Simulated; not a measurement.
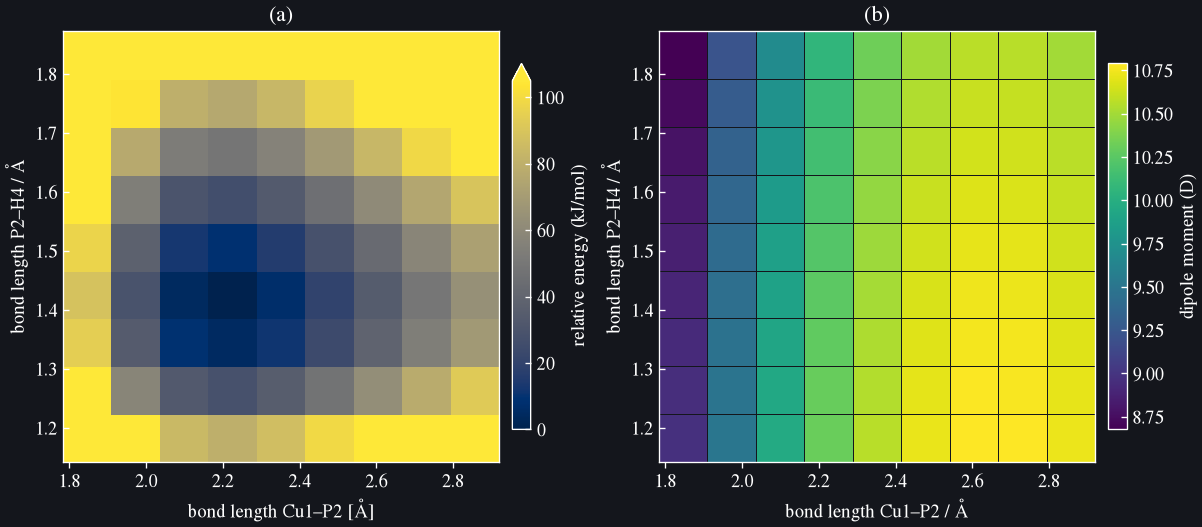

Cu(PH3)(CN). First axis: bond length Cu1–P2. Second axis: bond length P2–H4. Nothing is relaxed (all other coordinates rigid). Grid: 9 × 9 points. Energies: kJ/mol, counted from the lowest grid point. Computed with an electronic-structure code, RKS PBE0-D4/def2-TZVP.

Panel (a) is the energy and panel (b) the computed dipole moment on the same grid.

The picture shows one coloured cell a grid point, one colour for all values above the top of the scale.

How does the dipole moment vary over the map, and what is it at the lowest grid point?

Answer. Leaving out the highest fifth of the energies, it runs from 8.87 D at bond length Cu1–P2 = 1.846 Å, bond length P2–H4 = 1.507 Å to 10.77 D at bond length Cu1–P2 = 2.604 Å, bond length P2–H4 = 1.264 Å. At the lowest grid point, bond length Cu1–P2 = 2.225 Å, bond length P2–H4 = 1.426 Å, it is 10.25 D.

| bond length P2–H4 ↓, bond length Cu1–P2 → | 1.846 | 1.972 | 2.098 | 2.225 | 2.351 | 2.478 | 2.604 | 2.730 | 2.857 |
| --- | --- | --- | --- | --- | --- | --- | --- | --- | --- |
| 1.832 | 8.68 | 9.23 | 9.69 | 10.06 | 10.33 | 10.49 | 10.57 | 10.57 | 10.50 |
| 1.751 | 8.73 | 9.28 | 9.74 | 10.11 | 10.37 | 10.54 | 10.61 | 10.61 | 10.54 |
| 1.669 | 8.78 | 9.33 | 9.79 | 10.15 | 10.41 | 10.58 | 10.65 | 10.64 | 10.57 |
| 1.588 | 8.83 | 9.37 | 9.83 | 10.19 | 10.45 | 10.61 | 10.68 | 10.67 | 10.61 |
| 1.507 | 8.87 | 9.41 | 9.87 | 10.23 | 10.48 | 10.64 | 10.71 | 10.70 | 10.64 |
| 1.426 | 8.90 | 9.44 | 9.90 | 10.25 | 10.51 | 10.67 | 10.73 | 10.73 | 10.66 |
| 1.345 | 8.93 | 9.47 | 9.92 | 10.28 | 10.53 | 10.69 | 10.76 | 10.75 | 10.69 |
| 1.264 | 8.95 | 9.49 | 9.94 | 10.30 | 10.55 | 10.71 | 10.77 | 10.77 | 10.71 |
| 1.183 | 8.97 | 9.51 | 9.96 | 10.31 | 10.56 | 10.72 | 10.79 | 10.79 | 10.73 |

Time and hardware: the run behind this (7 atoms in its input) took 13 min of wall time on one thread of Arm Neoverse V1. The command was `dft run input.yaml --threads 1 --pin off --max-ram 2560MiB --backend cpu --events-out ev --progress --plain --runs-dir out`. The host was shared, and the program was a development build.
